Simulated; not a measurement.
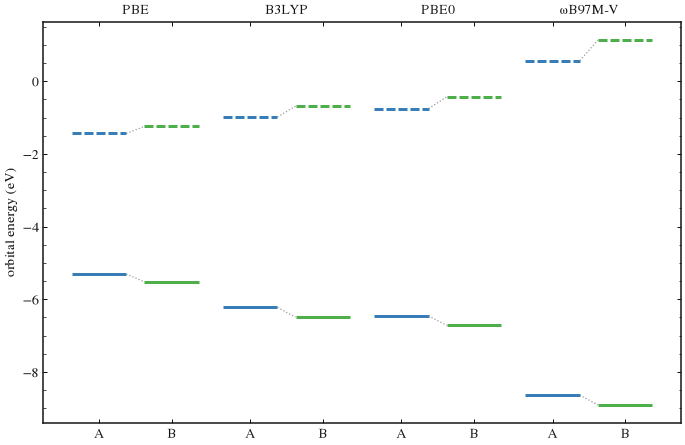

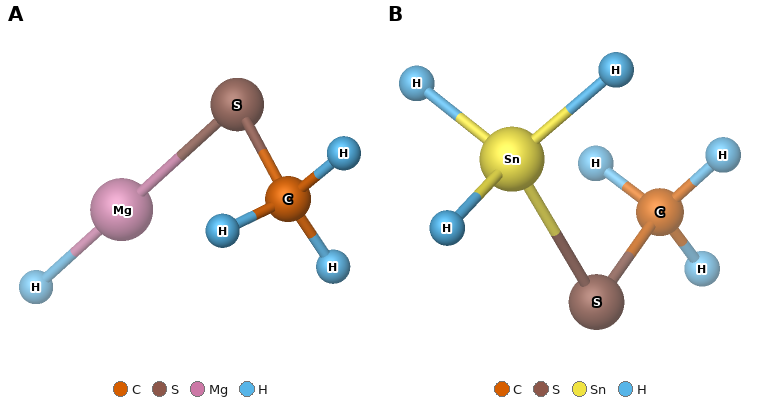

One change: A, CH₄MgS (SMILES C[S][MgH]), becomes B, CH₆SSn (SMILES C[S][SnH3]). MgH on S is replaced by SnH₃. HOMO (solid) and LUMO (dashed) computed in def2-TZVPP at PBE0-D4/def2-TZVP geometries, both minima by their frequencies, gas phase. Empty levels above zero depend strongly on the basis.

Q: What does the change do to HOMO and LUMO?

A: PBE: the HOMO falls by 0.22 eV, the LUMO rises by 0.19 eV, and the separation goes from 3.87 to 4.27 eV. B3LYP: the HOMO falls by 0.27 eV, the LUMO rises by 0.30 eV, and the separation goes from 5.24 to 5.80 eV. PBE0: the HOMO falls by 0.26 eV, the LUMO rises by 0.32 eV, and the separation goes from 5.70 to 6.29 eV. ωB97M-V: the HOMO falls by 0.27 eV, the LUMO rises by 0.56 eV, and the separation goes from 9.20 to 10.03 eV.

Q: Do the functionals agree on the effect?

A: They agree on the direction for both levels; the HOMO shift lies between −0.27 and −0.22 eV and the LUMO shift between 0.19 and 0.56 eV, while the separations themselves differ by up to 5.8 eV between functionals.

Known limits of this run: core potentials past krypton; spin-orbit coupling is left out, and with Sn it can shift these values.
